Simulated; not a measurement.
# Tc of NiPtW in the AlB2 type from its phonons, part 2 of 2

What Tc do the phonons of NiPtW in the AlB2 type give, and how does it depend on μ*? The cell shown first is a relaxed one, from steps not shown here.

DFT LDA, scalar-relativistic, plane waves, PAW; PAW set soft_1.

So far, log mean phonon energy ħω_log (meV): step 2 (resistivity: q 3×3×3, k 6×6×9, scattering 12×12×12) 13.6.

The structure was built from a prototype and need not be the compound's stable phase.

## Step 3: Coupling and resistivity: scattering mesh 18×18×20

The next rung changes the scattering mesh, which samples the Fermi surface.

Input file input.yaml:

```yaml
crystal:
  lattice:
    - [4.2014956907, 0.0, 0.0]
    - [-2.1007478454, 3.638602002, 0.0]
    - [0.0, 0.0, 2.6165954085]
  atoms:
    - { symbol: W, position: [0.0, 0.0, 0.0] }
    - { symbol: Pt, position: [0.3333333333, 0.6666666667, 0.5] }
    - { symbol: Ni, position: [0.6666666667, 0.3333333333, 0.5] }
kpoints:
  mp_grid: { grid: [6, 6, 9] }
hamiltonian:
  xc: lda
  pseudopotentials: { kind: paw, paw: { folder: soft_1 }, xc_functional: pbe }
scf:
  occupations: { method: methfessel_paxton, width: 0.2 }
output:
  eigenvalues: true
phonons:
  method: dfpt
  qmesh: [3, 3, 3]
  temperatures: { t_max: 1000, t_step: 50 }
  qpath:
    path:
      - [[0.0, 0.0, 0.0], [0.5, 0.0, 0.0], [0.33333333, 0.33333333, 0.0], [0.0, 0.0, 0.0], [0.0, 0.0, 0.5], [0.5, 0.0, 0.5], [0.33333333, 0.33333333, 0.5], [0.0, 0.0, 0.5]]
      - [[0.5, 0.0, 0.5], [0.5, 0.0, 0.0]]
      - [[0.33333333, 0.33333333, 0.5], [0.33333333, 0.33333333, 0.0]]
    npoints: 10
  electrical_resistivity:
    mesh: [18, 18, 20]
    temperatures: [20.0, 50.0, 77.0, 100.0, 150.0, 200.0, 300.0, 400.0, 600.0, 800.0]
  superconductivity: { mesh: [18, 18, 20] }
```

Launch:

```console
$ dft run input.yaml --threads 4 --pin off --max-ram 12288MiB --backend cpu --events-out ev --progress --plain --runs-dir out
```

Numbers of over 12 decimals in the logs are rounded to 6 here.

Output:

```text
[...]
Crystal: 3 atoms, lattice volume = 40.001 Å³
Basis set: ecut = 420 eV, 771 PW (Γ), exchange–correlation on 60×60×36 points (8 copies of the dense FFT grid, shifted against one another)
Bands: 30, of which v1, the nominal top of the filled ones, is band 25 counted from 1 (24 counted from 0)
Symmetry: 12 space group operations
k-points: 35 of 324 (time reversal used)
[...]
SCF iter   1: F=—  HF=-28159.336392 eV  |F-HF|=—  |Δ(HF+E_count)|=         —  Δρ=3.37e-1  dr2=5.26e1  ethr=3.10e-3  ⟨swp⟩=4.2  Hψ=3457  notcnv=0
[...]
SCF iter  13: F=-28150.886104 eV  HF=-28150.886104 eV  |F-HF|=0.00e0  |Δ(HF+E_count)|=  5.82e-11  S|Δr|=    0.00e0  Δρ=9.27e-8  dr2=1.59e-12  ethr=1.00e-12  ⟨swp⟩=6.9  Hψ=5461  notcnv=0
SCF 1 converged in 13 iterations: F = -28150.886104 eV  dr2 = 1.59e-12
[...]
SCF iter   7: F=-28150.886104 eV  HF=-28150.886104 eV  |F-HF|=7.28e-12  |Δ(HF+E_count)|=  7.28e-12  S|Δr|=    0.00e0  Δρ=4.92e-8  dr2=6.60e-13  ethr=1.00e-12  ⟨swp⟩=2.0  Hψ=2064  notcnv=0
SCF 2 converged in 7 iterations: F = -28150.886104 eV  dr2 = 6.60e-13
[...]
NSCF: frozen V_eff on 35 k-points
[...]
SCF iter   1: F=—  HF=-28159.336392 eV  |F-HF|=—  |Δ(HF+E_count)|=         —  Δρ=3.37e-1  dr2=5.26e1  ethr=3.10e-3  ⟨swp⟩=4.2  Hψ=3457  notcnv=0
[...]
SCF iter  13: F=-28150.886104 eV  HF=-28150.886104 eV  |F-HF|=7.28e-12  |Δ(HF+E_count)|=  5.82e-11  S|Δr|=    0.00e0  Δρ=9.13e-8  dr2=1.51e-12  ethr=1.00e-12  ⟨swp⟩=2.1  Hψ=3106  notcnv=0
SCF 3 converged in 13 iterations: F = -28150.886104 eV  dr2 = 1.51e-12
[...]
SCF converged after 13 iterations
[...]
Free energy (F): -28150.886104 eV
[...]
Internal energy: -28150.887744 eV  (E = F + TS)
E sigma→0 (E₀):  -28150.886514 eV
Entropy (-TS):   0.001640 eV (0.547 meV/atom)
Fermi energy:    22.328873 eV
[...]
--- Band table (eV; the first three rows and the last of 35) ---
  k-point 0: bands = [... 21 lower, 20.3136, 20.7737, 20.7737, 21.3106, 21.3106, 25.7865, 25.7865, 28.8086, ... 1 higher]
  k-point 1: bands = [... 21 lower, 20.6642, 21.1297, 21.1297, 21.5960, 21.5960, 25.3214, 25.3214, 28.8610, ... 1 higher]
  k-point 2: bands = [... 21 lower, 20.8759, 20.8759, 22.0063, 22.7500, 22.7500, 24.6171, 24.6171, 28.8063, ... 1 higher]
  k-point 34: bands = [... 21 lower, 21.2919, 21.4347, 22.2131, 22.6554, 23.5546, 24.2977, 25.8310, 26.9627, ... 1 higher]
[...]
ASR residual: 1.008e-4 → 0.000e0 eV/Å²; symmetrization residual: 6.012e-7 eV/Å²
  ASR residual per site (eV/Å²): 1.02e-5 3.87e-5 1.01e-4
  Γ frequencies (cm⁻¹): 0.00 0.00 0.00 101.56 127.29 161.65 161.65 289.51 289.51
--- Phonons (arbitrary-q DFPT): 6 irreducible q on the 3×3×3 mesh ---
[...]
interpolated dispersion: 93 rows × 9 modes
[...]
--- Electrical resistivity: potentials and phonons of a 3×3×3 supercell ---
[...]
at the Fermi level of each mesh (of a tensor a third of its trace):
[...]
18×18×20                     0.9249              6.1866    0.3867    0.4567          13.723
         9×9×10                     0.9500              6.2351    0.3981    0.4700          13.867
  resistivity on the deck's mesh, µΩ·cm:
[...]
20.00     4.4579e-2              no     6.0965e-2     6.0965e-2     1.1809e-2       9.0596e-2         4.8564e-2
     50.00      1.0301e0              no      1.3456e0      1.3456e0     3.9907e-1        1.3037e0          1.0113e0
     77.00      2.5938e0              no      3.3229e0      3.3229e0      1.1356e0        2.9590e0          2.5438e0
    100.00      4.0030e0              no      5.0883e0      5.0883e0      1.8322e0        4.4244e0          3.9333e0
    150.00      6.9858e0              no      8.8251e0      8.8251e0      3.3073e0        7.5544e0          6.8837e0
    200.00      9.8493e0              no      1.2420e1      1.2420e1      4.7084e0        1.0599e1          9.7188e0
    300.00      1.5411e1              no      1.9414e1      1.9414e1      7.4045e0        1.6602e1          1.5225e1
    400.00      2.0900e1              no      2.6331e1      2.6331e1      1.0039e1        2.2664e1          2.0662e1
    600.00      3.1800e1              no      4.0114e1      4.0114e1      1.5172e1        3.5202e1          3.1467e1
    800.00      4.2587e1              no      5.3825e1      5.3825e1      2.0110e1        4.8249e1          4.2154e1
[...]
vibrations of 27 cells: unjudged by the run; compare a larger repeat
[...]
--- Superconductivity: potentials and phonons of a 3×3×3 supercell ---
           mesh         λ    ħω_log (meV)  μ* declared at (meV)
       18×18×20    0.3867          13.723               16.481
         9×9×10    0.3981          13.867               16.595
  λ by the species' shares of the modes' patterns: W 0.1761, Pt 0.1281, Ni 0.0825
[...]
0.08      0.880         0.894         0.811         0.812         1.281         1.279          1.280
      0.10      0.548         0.556         0.491         0.492         0.895         0.893          0.894
      0.12      0.309         0.313         0.271         0.272         0.601         0.600          0.600
      0.13      0.222         0.224         0.193         0.194         0.486         0.485          0.485
      0.14      0.153         0.155         0.133         0.134         0.388         0.388          0.387
      0.16      0.063         0.063    none_found    none_found         0.240         0.240          0.239
      0.20      0.004         0.004    none_found    none_found    none_found    none_found     none_found
  none_found: no transition down to 0.1 K
[...]
vibrations of 27 cells: unjudged by the run; compare a larger repeat
[...]
```

It took 17 min on 4 threads of Arm Neoverse V1, shared host; peak memory 5.8 GiB; 65 min of CPU time.

Numbers from this step:

| Property | Result |
| --- | --- |
| resistivity at 300 K | 15.41 μΩ cm, mean of the axes |
| coupling constant λ | 0.3867 |
| density of states at the Fermi level | 0.9249 states/eV a spin and cell |
| log mean phonon energy ħω_log | 13.72 meV |
| transport coupling constant λ_tr | 0.4471, 0.4471, 0.4761 (xx, yy, zz) |
| Drude plasma energy | 5.072, 5.072, 7.961 eV (xx, yy, zz) |
| resistivity times mean free path | 10.36, 10.36, 5.093 × 10⁻¹⁶ Ω m² (xx, yy, zz) |
| second-moment phonon energy ħω₂ | 16.48 meV |

An empty cell: under 1 mK by a formula, or no transition down to the floor of the Eliashberg search. Transition temperatures:

```tsv
μ*	McMillan Tc (K)	Allen–Dynes Tc (K)	isotropic Fermi-surface Tc (K)	isotropic full bandwidth Tc (K)	anisotropic Fermi-surface Tc (K)	anisotropic full bandwidth Tc (K)	anisotropic narrow window Tc (K)
0.08	0.88	0.894	0.811	0.812	1.28	1.28	1.28
0.1	0.548	0.556	0.491	0.492	0.895	0.893	0.894
0.12	0.309	0.313	0.271	0.272	0.601	0.6	0.6
0.13	0.222	0.224	0.193	0.194	0.486	0.485	0.485
0.14	0.153	0.155	0.133	0.134	0.388	0.388	0.387
0.16	0.0627	0.0634	-	-	0.24	0.24	0.239
0.2	0.00406	0.0041	-	-	-	-	-
```

The Eliashberg function α²F has structure finer than the step of the table below, so its rows give means over 2 meV, whole bins alone (the curve runs from 0.149 to 38.0 meV). Peaks (meV: height): α²F 10.6: 0.108, 12.7: 0.493, 13.6: 0.320, 19.8: 0.223, 37.4: 0.134; α²F tr 12.7: 0.691, 13.6: 0.393, 20.4: 0.254, 23.1: 0.212, 34.1: 0.116, 37.4: 0.150.

Table of Eliashberg function α²F by phonon energy; means over each step:

```tsv
phonon energy (meV)	α²F	α²F tr
2	4.9e-4	2.5e-4
4	0.00723	0.00747
6	0.0335	0.0404
8	0.0682	0.0761
10	0.0878	0.0947
12	0.165	0.213
14	0.264	0.328
16	0.168	0.185
18	0.148	0.151
20	0.170	0.187
22	0.116	0.171
24	0.0429	0.0807
26	0.00680	0.0107
28	0.00752	0.0113
30	0.00403	0.00644
32	0	0
34	0.0606	0.0632
36	0.0670	0.0534
```

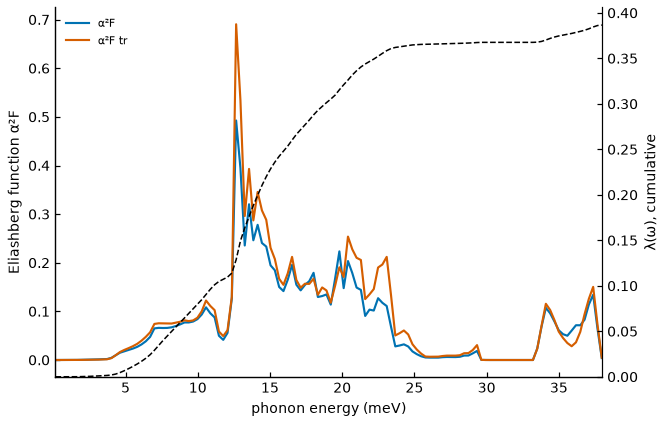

Eliashberg function α²F, plotted against phonon energy. The dashed line is the running λ.

The Eliashberg function α²F has structure finer than the step of the table below, so its rows give means over 2 meV, whole bins alone (the curve runs from 0.149 to 38.0 meV). Peaks (meV: height): α²F 12.7: 0.493, 13.6: 0.320, 19.8: 0.223, 37.4: 0.134; W 12.7: 0.385, 13.6: 0.221, 20.4: 0.124; Pt 10.6: 0.0733, 12.7: 0.0622, 18.0: 0.0655, 19.8: 0.0892; Ni 13.6: 0.046, 23.1: 0.0453, 34.1: 0.0972, 37.4: 0.101.

The Eliashberg function α²F by phonon energy; means over each step:

```tsv
phonon energy (meV)	α²F	W	Pt	Ni
2	4.9e-4	1.9e-4	2.3e-4	6.5e-5
4	0.00723	0.00115	0.00440	0.00167
6	0.0335	0.00575	0.0205	0.00725
8	0.0682	0.0153	0.0402	0.0127
10	0.0878	0.0151	0.0566	0.0162
12	0.165	0.103	0.0412	0.0211
14	0.264	0.183	0.0429	0.0381
16	0.168	0.101	0.0351	0.0314
18	0.148	0.0630	0.0512	0.0340
20	0.170	0.0831	0.0518	0.0351
22	0.116	0.0633	0.0253	0.0278
24	0.0429	0.0237	0.00614	0.0131
26	0.00680	0.00189	0.00464	2.8e-4
28	0.00752	3.4e-4	0.00713	1.0e-4
30	0.00403	1.8e-4	0.00381	2.4e-5
32	0	0	0	0
34	0.0606	4.4e-4	0.00542	0.0547
36	0.0670	2.4e-4	0.0131	0.0537
```

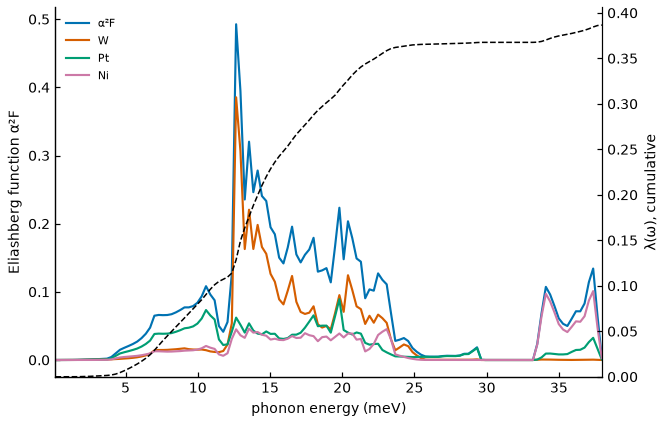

Eliashberg function α²F, plotted against phonon energy. The dashed line is the running λ.

Anisotropic full-bandwidth solution, weighted at the Fermi level. Gaps:

```tsv
mu*	T (K)	mean gap (meV)	5 % (meV)	95 % (meV)	mean Z
0.1	0.223	0.114	0.0253	0.162	1.39
0.1	0.446	0.108	0.024	0.154	1.39
0.1	0.67	0.0862	0.0193	0.124	1.39
0.1	0.804	0.0581	0.013	0.0843	1.39
0.13	0.121	0.0589	0.00569	0.089	1.39
0.13	0.243	0.0557	0.00543	0.0846	1.39
0.13	0.364	0.0446	0.00437	0.0682	1.39
0.13	0.437	0.03	0.00295	0.046	1.39
0.16	0.06	0.0276	-0.00155	0.0447	1.39
0.16	0.12	0.0261	-0.00144	0.0424	1.39
0.16	0.18	0.0208	-0.00114	0.0341	1.39
0.16	0.216	0.014	-7.61e-4	0.0231	1.39
```

Table of dTc/da2F by phonon energy:

```tsv
phonon energy (meV)	dTc/da2F (K/meV)
2	2.67
4	1.70
6	1.25
8	0.990
10	0.819
12	0.696
14	0.603
16	0.530
18	0.471
20	0.423
22	0.383
24	0.350
26	0.321
28	0.295
30	0.273
32	0.254
34	0.237
36	0.222
```

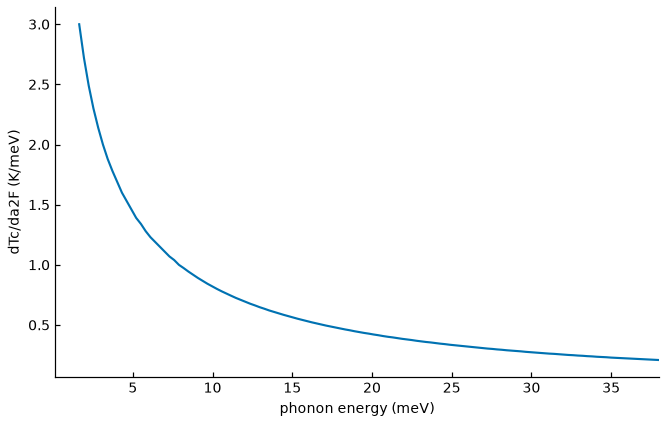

dTc/da2F against phonon energy.

Share of the Fermi-level states against lambda of a state:

```tsv
lambda of a state	share of the Fermi-level states
0.141	0.0011
0.160	0.0514
0.179	0.0456
0.198	0.0296
0.217	0.0268
0.236	0.0076
0.255	0.022
0.274	0.0081
0.293	0.0139
0.312	0.0302
0.331	0.0313
0.350	0.0183
0.369	0.0624
0.388	0.0388
0.407	0.0884
0.426	0.119
0.445	0.0936
0.464	0.118
0.483	0.0769
0.501	0.0627
0.520	0.0246
0.539	0.0037
0.558	0.024
0.577	0.0024
```

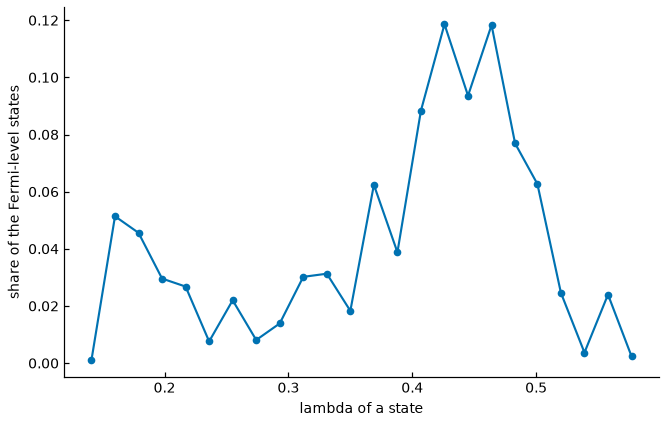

Share of the Fermi-level states against lambda of a state.

## Step 4: Results

| Quantity | Value |
| --- | --- |
| meshes | q 3×3×3, k 6×6×9, scattering 18×18×20 |
| coupling constant λ | 0.387 |
| log mean phonon energy ħω_log | 13.7 meV |
| Allen–Dynes Tc at μ* = 0.1 | 0.556 K |
| Allen–Dynes Tc at μ* = 0.13 | 0.224 K |
| anisotropic Eliashberg Tc at μ* = 0.1 | 0.893 K |
| anisotropic Eliashberg Tc at μ* = 0.13 | 0.485 K |

What this shows: In the last run (LDA, q 3×3×3, k 6×6×9, scattering 18×18×20), with λ = 0.39 and ħω_log = 13.7 meV, Tc at μ* = 0.13 is 0.22 K by McMillan's formula, 0.22 K by Allen and Dynes's and 0.48 K by the anisotropic Eliashberg equations. Raising μ* from 0.10 to 0.16 lowers the Allen–Dynes value from 0.56 to 0.063 K. The mean gap at a quarter of Tc gives 2Δ/k_B Tc = 2.82, against 3.53 in weak-coupling theory. The gap spreads from 0.0057 to 0.089 meV over nine tenths of the Fermi surface. By the run's own test λ is not converged in the fine mesh: it moves by 3 % between the two finest, and by up to 6 % in the other runs. The run's transport test calls it not converged in the mesh; ρ(300 K) moves by 11 % in the component that moves most. The runs are not spin-polarised; where the real material orders magnetically, these values do not describe it. These meshes are coarse. Over the runs, λ takes the values 0.384 and 0.387, in the order shown. No spin–orbit coupling, which matters for Pt and W. The structure is a hand-built model. The compound is a prototype filled by a generator; whether it can be made, and whether it orders so, was not tested. μ* is a typed number, phonons are harmonic, and spin fluctuations are left out; at μ* = 0.13 McMillan's formula turns 1 % in λ into about 8.3 % in Tc.

[Logs are printed without paths, hosts, clocks, repeated set-up lines and the standing remarks that a program may print on its own settings, such as how far it seeks lower states.]

[Hosts, paths, dates, database ids (printed as entryN), source tags and the programs' standing remarks are cut or masked in the printed files.]
